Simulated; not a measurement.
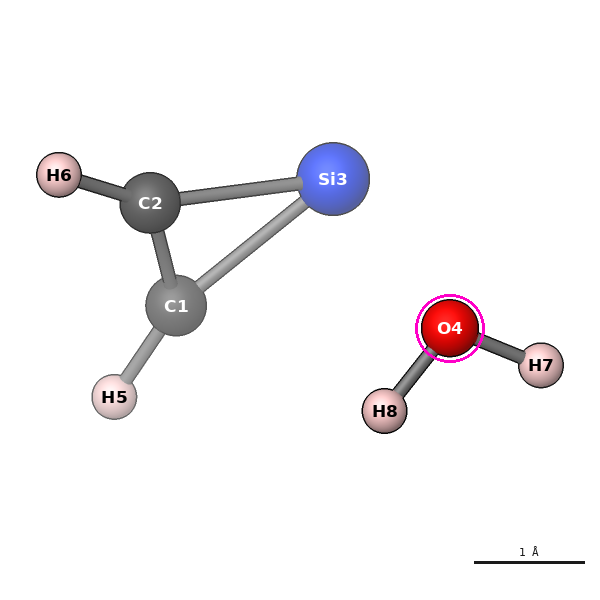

Orthographic view. Atoms fade into the background with distance from the viewer. Computed geometry: PBE0-D4/def2-TZVP optimisation. No frequency run is at hand to confirm it as a minimum.

Which atoms are bonded to the circled atom?

The circled atom is O4; it is bonded to H7, H8.

Which two atoms are farthest apart in space?

H6 and H7, 4.72 Å.

Of C1 and C2, which is nearer the viewer?

C2; the bond to C1 points away from the viewer, so it looks shorter than its 1.33 Å.

Timing: the PBE0-D4/def2-TZVP run behind this (8 atoms in its input) took 57 s (wall time) on 2 threads of Arm Neoverse N1. The host was shared, and the program was a development build.
